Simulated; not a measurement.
## Single-point calculation of Zn16SeO15 (part 1 of 2)

The run: single-point calculation of Zn16SeO15 (P3m1, 32 atoms in the cell). Method and program: DFT PBEsol, scalar-relativistic, plane waves, PAW, no spin polarisation.

The structure was built on a prototype by a generator; it need not be a known phase.

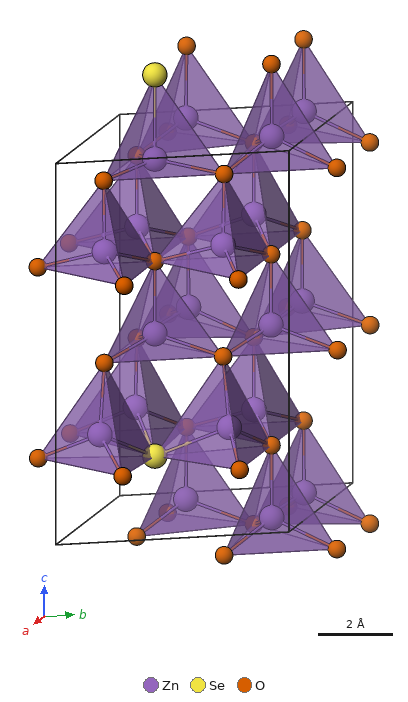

The input geometry (polyhedral view of the cell of the calculation, seen slightly off an axis; polyhedra are completed across the faces of the cell).

### Results in brief

```tsv
quantity	value
outcome	converged
space group (tolerance 0.01 Å)	P3m1 (156)
electrons treated	298
free energy	−66336.9827 eV
Fermi energy	7.859 eV
gap on the k-point mesh	0.16 eV
gap on the band path	0.16 eV
pressure	0.00 GPa
largest force (length of the vector)	0.001 eV/Å
hardware	8 threads of Intel Xeon (Granite Rapids), 96 GiB of memory available, shared host
wall time	65 s (CPU time 7.9 min)
peak memory	4.3 GiB
```

### Input file
```yaml
crystal:
  lattice:
    - [3.2725103454, -5.6681541866, 0.0]
    - [3.2725103454, 5.6681541866, 0.0]
    - [0.0, 0.0, 10.5927828056]
  atoms:
    - { symbol: Zn, position: [0.2967145609, 0.1483572805, 0.2652628917] }
    - { symbol: Zn, position: [0.3273311185, 0.1636655592, 0.7428091294] }
    - { symbol: Zn, position: [0.8516427195, 0.1483572805, 0.2652628917] }
    - { symbol: Zn, position: [0.8363344408, 0.1636655592, 0.7428091294] }
    - { symbol: Zn, position: [0.3333333333, 0.6666666667, 0.2463107321] }
    - { symbol: Zn, position: [0.3333333333, 0.6666666667, 0.7586123534] }
    - { symbol: Zn, position: [0.8516427195, 0.7032854391, 0.2652628917] }
    - { symbol: Zn, position: [0.8363344408, 0.6726688815, 0.7428091294] }
    - { symbol: Zn, position: [0.6666666667, 0.3333333333, -0.0423640297] }
    - { symbol: Zn, position: [0.6666666667, 0.3333333333, 0.4996676714] }
    - { symbol: Zn, position: [0.1643494397, 0.3286988794, 0.0009348088] }
    - { symbol: Zn, position: [0.171010059, 0.342020118, 0.504782893] }
    - { symbol: Zn, position: [0.6713011206, 0.8356505603, 0.0009348088] }
    - { symbol: Zn, position: [0.657979882, 0.828989941, 0.504782893] }
    - { symbol: Zn, position: [0.1643494397, 0.8356505603, 0.0009348088] }
    - { symbol: Zn, position: [0.171010059, 0.828989941, 0.504782893] }
    - { symbol: Se, position: [0.6666666667, 0.3333333333, 0.1784675655] }
    - { symbol: O, position: [0.6666666667, 0.3333333333, 0.6896539401] }
    - { symbol: O, position: [0.1661757474, 0.3323514947, 0.1900819313] }
    - { symbol: O, position: [0.1701999095, 0.3403998191, 0.6900444961] }
    - { symbol: O, position: [0.6676485053, 0.8338242526, 0.1900819313] }
    - { symbol: O, position: [0.6596001809, 0.8298000905, 0.6900444961] }
    - { symbol: O, position: [0.1661757474, 0.8338242526, 0.1900819313] }
    - { symbol: O, position: [0.1701999095, 0.8298000905, 0.6900444961] }
    - { symbol: O, position: [0.3271938193, 0.1635969097, 0.450376315] }
    - { symbol: O, position: [0.3223394248, 0.1611697124, 0.9289183614] }
    - { symbol: O, position: [0.8364030903, 0.1635969097, 0.450376315] }
    - { symbol: O, position: [0.8388302876, 0.1611697124, 0.9289183614] }
    - { symbol: O, position: [0.3333333333, 0.6666666667, 0.4364223344] }
    - { symbol: O, position: [0.3333333333, 0.6666666667, 0.9456769528] }
    - { symbol: O, position: [0.8364030903, 0.6728061807, 0.450376315] }
    - { symbol: O, position: [0.8388302876, 0.6776605752, 0.9289183614] }
basis:
  ecutwfc: 420
kpoints:
  mp_grid: { grid: [6, 6, 4] }
  band_path: { path: [VBM, CBM], npoints: 2 }
hamiltonian:
  xc: pbesol
scf:
  occupations: { method: gaussian, width: 0.01 }
output:
  forces: true
  stress: true
  eigenvalues: true
```

Command:
```bash
dft run input.yaml --threads 8 --pin off --max-ram 22528MiB --backend cpu --events-out ev --progress --plain --runs-dir out
```

### Log
```
Engine: dft, x86_64-unknown-linux-gnu
Pseudopotentials: kind: paw
Pseudopotential: Zn, paw, valence charge 12, recommended cutoff 420 eV (normal), Zn.paw
Pseudopotential: Se, paw, valence charge 16, recommended cutoff 420 eV (normal), Se.paw
Pseudopotential: O, paw, valence charge 6, recommended cutoff 420 eV (normal), O.paw
Functional definition: PBEsol
  exchange = pbesol_x
  correlation = pbesol_c
Crystal: 32 atoms, lattice volume = 392.973 Å³
Basis set: ecut = 420 eV, 7607 PW (Γ), exchange–correlation on 90×90×144 points (8 copies of the dense FFT grid, shifted against one another)
Bands: 181, of which v1, the nominal top of the filled ones, is band 149 counted from 1 (148 counted from 0)
Symmetry: 6 space group operations
Space group: P3m1 (ITA 156), of the structure as read, at distance tolerance 7.3e-5 Å
k-points: 24 of 144 (time reversal used)
Non-local potential: Zn, projectors of the file, l = 0: 2, l = 1: 2, l = 2: 3, l = 3: 1
Non-local potential: Se, projectors of the file, l = 0: 2, l = 1: 2, l = 2: 3, l = 3: 1
Non-local potential: O, projectors of the file, l = 0: 2, l = 1: 2, l = 2: 1
PAW form: soft (Blöchl's): semilocal exchange-correlation on the pseudo side does not see the compensation charge
PAW frozen core: Zn, regenerated for the run's functional, and the local potential with it (the file was generated under x = pbe(κ = 0.804, μ = 0.2195149727645171), c = pbe(β = 0.06672455060314922))
PAW frozen core: Se, regenerated for the run's functional, and the local potential with it (the file was generated under x = pbe(κ = 0.804, μ = 0.2195149727645171), c = pbe(β = 0.06672455060314922))
PAW frozen core: O, regenerated for the run's functional, and the local potential with it (the file was generated under x = pbe(κ = 0.804, μ = 0.2195149727645171), c = pbe(β = 0.06672455060314922))
PAW one-centre angular grid: Zn, 590 points (default); XC on 64 Gauss nodes
PAW one-centre angular grid: Se, 590 points (default); XC on 64 Gauss nodes
PAW one-centre angular grid: O, 110 points (default); XC on 64 Gauss nodes
Initial density: superposition of atomic densities (neutral atoms: chi_scale 0, normalization atom), corrected by the library's trained network
Initial wavefunctions: pseudopotential atomic-orbital guess
Functional: x = pbesol(κ = 0.804, μ = 0.12345679012345678), c = pbesol(β = 0.046)
SCF iter   1: F=—  HF=-66337.179274 eV  |F-HF|=—  |Δ(HF+E_count)|=         —  Δρ=1.52e-2  dr2=7.34e-1  ethr=1.77e-3  ⟨swp⟩=6.0  Hψ=18237  notcnv=0  defer=22
preconditioner: auto → Resta (q_TF=auto, 2.605 Å⁻¹)  ε∞=7.6  [insulator: Δε(μ)=0.051 eV  Ē_g=12.338 eV  σ=0.010 eV  W_gap=1.00  n_scr=110 (ndim 8)  ℏωp=31.8 eV  f_vac=0.035  D(μ)=0.00/eV (n_scr^D=0)  ε∞_Penn≈7.6]
SCF iter   2: F=—  HF=-66336.984879 eV  |F-HF|=—  |Δ(HF+E_count)|=   1.94e-1  Δρ=2.36e-3  dr2=1.53e-2  ethr=2.46e-4  ⟨swp⟩=2.0  Hψ=8438  notcnv=0  defer=614
SCF iter   3: F=—  HF=-66336.983379 eV  |F-HF|=—  |Δ(HF+E_count)|=   1.50e-3  Δρ=1.28e-3  dr2=6.75e-3  ethr=5.14e-6  ⟨swp⟩=2.0  Hψ=6980  notcnv=0  defer=614
SCF iter   4: F=—  HF=-66336.983302 eV  |F-HF|=—  |Δ(HF+E_count)|=   7.68e-5  Δρ=7.45e-4  dr2=2.21e-3  ethr=2.27e-6  ⟨swp⟩=2.0  Hψ=7460  notcnv=0  defer=614
SCF iter   5: F=—  HF=-66336.982723 eV  |F-HF|=—  |Δ(HF+E_count)|=   5.79e-4  Δρ=1.89e-4  dr2=2.37e-4  ethr=7.43e-7  ⟨swp⟩=2.0  Hψ=7408  notcnv=0  defer=614
SCF iter   6: F=—  HF=-66336.982794 eV  |F-HF|=—  |Δ(HF+E_count)|=   7.07e-5  Δρ=1.24e-4  dr2=4.73e-5  ethr=7.95e-8  ⟨swp⟩=2.0  Hψ=7306  notcnv=0  defer=614
SCF iter   7: F=—  HF=-66336.982748 eV  |F-HF|=—  |Δ(HF+E_count)|=   4.62e-5  Δρ=3.06e-5  dr2=3.55e-6  ethr=1.59e-8  ⟨swp⟩=2.0  Hψ=7333  notcnv=0  defer=614
SCF iter   8: F=—  HF=-66336.982749 eV  |F-HF|=—  |Δ(HF+E_count)|=   1.73e-6  Δρ=1.48e-5  dr2=1.03e-6  ethr=1.19e-9  ⟨swp⟩=2.0  Hψ=7306  notcnv=0  defer=614
SCF iter   9: F=—  HF=-66336.982750 eV  |F-HF|=—  |Δ(HF+E_count)|=   3.93e-7  Δρ=7.88e-6  dr2=2.47e-7  ethr=3.45e-10  ⟨swp⟩=2.0  Hψ=7306  notcnv=0  defer=614
SCF iter  10: F=-66336.982750 eV  HF=-66336.982750 eV  |F-HF|=4.92e-8  |Δ(HF+E_count)|=   3.72e-8  Δρ=3.78e-6  dr2=4.58e-8  ethr=3.36e-11  ⟨swp⟩=10.9  Hψ=22869  notcnv=0
SCF 1 converged in 10 iterations: F = -66336.982750 eV  dr2 = 4.58e-8
  greatest PAW one-centre occupation: 1.000 electrons in one spin orbital (limit 2), on the Se atom at site 16 (counted from 0), in its partial waves of l = 2
```

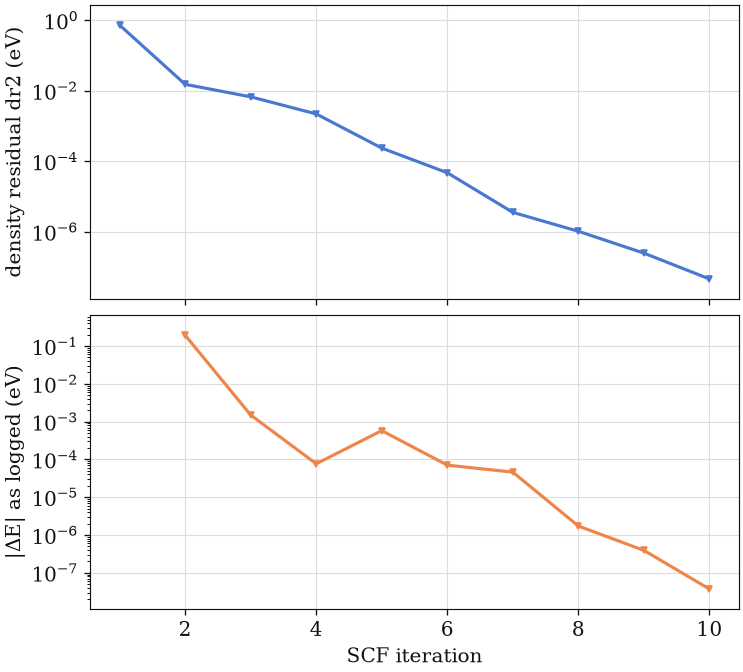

Convergence of the self-consistent field: density residual dr2 and size of the energy change against the SCF iteration. The residual falls at every step.

```
NSCF: frozen V_eff on 34 k-points
NSCF: frozen V_eff on 34 k-points
NSCF: frozen V_eff on 34 k-points
NSCF: frozen V_eff on 9 k-points
NSCF: frozen V_eff on 4 k-points
NSCF: frozen V_eff on 4 k-points
NSCF: frozen V_eff on 4 k-points
NSCF: frozen V_eff on 4 k-points
NSCF: frozen V_eff on 4 k-points
NSCF: frozen V_eff on 3 k-points
SCF converged after 10 iterations
Free energy (F): -66336.982750 eV
Harris-Foulkes:  -66336.982750 eV  (|F-HF|=4.92e-8)
Internal energy: -66336.982750 eV  (E = F + TS)
E sigma→0 (E₀):  -66336.982750 eV
Fermi energy:    7.858792 eV
--- Per-component energies (eV) ---
  E_band       = 137.494831
  E_kinetic    = 4830.586085
  E_local      = -33991.090563  (includes V_loc(G=0)·N_el)
  E_nonlocal   = 10054.504988
  E_hartree    = 14159.015037
  E_xc         = -3353.136147
  E_vxc        = -2324.058826  (∫ρ·V_xc dr)
  E_paw        = -32864.345909  (= ΣΔE_a)
  E_vpaw       = -6750.520933  (= ΣTr[D̂ρ^β])
  E_aug_tail   = 0.030271  (compensation charges beyond the density's cutoff)
  E_ewald      = -25186.841961
  E_core_change = 14.295448  (= ΣΔE_core)
  E_smearing   = -0.000000  (= −TS)
  E_closure    = -0.000000  (closes the sum)
  Σ components = -66336.982750   (vs F -66336.982750, Δ=0.00e0)
--- Forces (eV/Å), atoms counted from 1 ---
  atom   1  Zn     0.00021221    -0.00012252     0.00023207
  atom   2  Zn    -0.00004898     0.00002828    -0.00042199
  atom   3  Zn    -0.00000000     0.00024503     0.00023207
  atom   4  Zn     0.00000000    -0.00005656    -0.00042199
  atom   5  Zn     0.00000000     0.00000000    -0.00038022
  atom   6  Zn     0.00000000     0.00000000     0.00007366
  atom   7  Zn    -0.00021221    -0.00012252     0.00023207
  atom   8  Zn     0.00004898     0.00002828    -0.00042199
  atom   9  Zn     0.00000000     0.00000000     0.00062322
  atom  10  Zn     0.00000000    -0.00000000     0.00034371
  atom  11  Zn    -0.00011777    -0.00006800    -0.00048492
  atom  12  Zn     0.00001641     0.00000947     0.00042140
  atom  13  Zn     0.00011777    -0.00006800    -0.00048492
  atom  14  Zn    -0.00001641     0.00000947     0.00042140
  atom  15  Zn     0.00000000     0.00013599    -0.00048492
  atom  16  Zn    -0.00000000    -0.00001895     0.00042140
  atom  17  Se    -0.00000000     0.00000000    -0.00079313
  atom  18  O      0.00000000    -0.00000000     0.00046274
  atom  19  O      0.00001454     0.00000840     0.00034692
  atom  20  O     -0.00008263    -0.00004771     0.00004272
  atom  21  O     -0.00001454     0.00000840     0.00034692
  atom  22  O      0.00008263    -0.00004771     0.00004272
  atom  23  O      0.00000000    -0.00001679     0.00034692
  atom  24  O      0.00000000     0.00009541     0.00004272
  atom  25  O     -0.00023055     0.00013311    -0.00059088
  atom  26  O     -0.00026643     0.00015383     0.00026822
  atom  27  O      0.00000000    -0.00026622    -0.00059088
  atom  28  O      0.00000000    -0.00030765     0.00026822
  atom  29  O      0.00000000     0.00000000     0.00034689
  atom  30  O     -0.00000000     0.00000000    -0.00003975
  atom  31  O      0.00023055     0.00013311    -0.00059088
  atom  32  O      0.00026643     0.00015383     0.00026822
  max |Σ_I F_I| component: 7.77e-5 eV/Å
--- Stress (GPa, compression-positive) ---
       -0.001497       0.000000      -0.000000
       -0.000000      -0.001497       0.000000
       -0.000000      -0.000000       0.011099
  P = ⅓ Tr σ = 0.0027 GPa (0.027 kbar)
--- Band table (eV; the first three rows and the last of 24) ---
```
